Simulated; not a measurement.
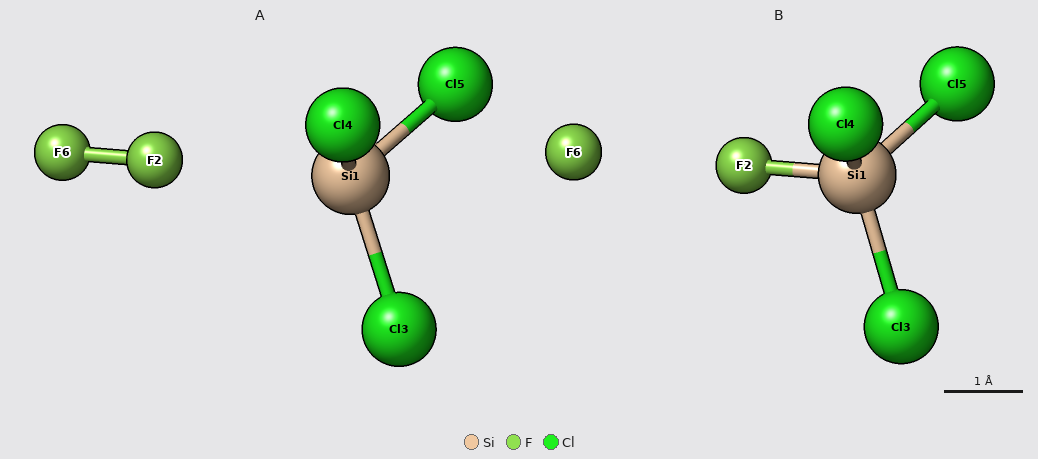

Two geometries of SiCl3F2 (multiplicity 2), drawn at one scale. One is the start of a relaxation, the other its converged end. A ball-and-stick model, seen from a free direction.

Level of theory: UKS B3LYP/def2-SVP. Set-up: collinear spin; force threshold 0.03 eV/Å; at most 50 steps.

### Which geometry has the lower energy?

Structure B is the relaxed one. The run was meant to prepare an end point of a later path (reaction) calculation, from a guessed geometry; whether the relaxed structure still is that end point isn't judged here. The energy falls by 110.8 kcal/mol in 10 geometry steps. The largest force component goes from 5.2 to 0.0098 eV/Å. F2 moves most after the best rigid fit: 1.00 Å. By element the largest moves are F 1.00 Å, Cl 0.24 Å, Si 0.18 Å. Near-neighbour distances that change, for instance: Si1–F2 2.792 → 1.611 Å, F2–F6 1.312 → 2.426 Å, Si1–Cl3 2.075 → 2.039 Å. New bonds form, among them: Si1–F2 (2.79 → 1.61 Å). Bonds break, among them: F2–F6 (1.31 → 2.43 Å). The run took 40 s on 4 threads of Intel(R) Xeon(R) CPU @ 2.80GHz (Skylake/Cascade Lake), on a shared host, peak memory 0.42 GiB.

Limits of the set-up: the start holds two separate molecules, 2.8 Å apart at their closest, whose relative position is a soft coordinate and is computed without a dispersion correction.
